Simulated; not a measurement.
# CoN: the cost of one run

Method: def2-QZVPP, core rule «outside noble gas», up to 10 orbitals frozen; program: unnamed code, Gaussian basis.

The runs, in order: UHF; ROHF; CCSD(T) on UHF.

2 further runs of the same task are left out: 2 set aside as unsound or not needed.

## Step 1: The geometry

The geometry is a PBE0/def2-TZVP stationary point (not a proven minimum) of the parent state, kept for this charge and spin.

2 atoms, charge 0, spin multiplicity 5.

Atoms are counted from 1 here; the program's logs count them from 0.

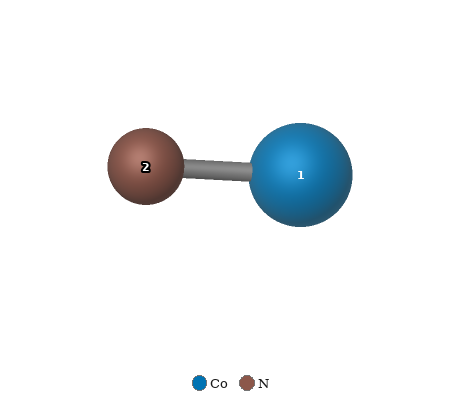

The geometry (cobalt blue, nitrogen brown); atoms are numbered from 1 in the order of the file.

## Step 2: UHF

Input file in.yaml:

```yaml
crystal:
  periodic: [false, false, false]
  atoms:
    - {symbol: Co, position_ang: [0.000000, 0.000000, 0.000000]}
    - {symbol: N, position_ang: [0.000000, 0.000000, 1.662400]}
basis:
  gaussian: {orbitals: "def2-QZVPP.json"}
magnetization: {spin_polarized: true, initial_magnetization: 4}
hamiltonian: {xc: hf}
output: {orbitals: {seedname: orbitals}}
```

Started as:

```bash
dft run in.yaml --threads 1 --pin off --events-out ev --progress --plain --max-ram 4096MiB --backend cpu
```

**Question.** How long does this run take on 1 thread of AMD EPYC 7R13, shared host, and how much memory does it need?

About 56 s, with a peak of 0.45 GiB.
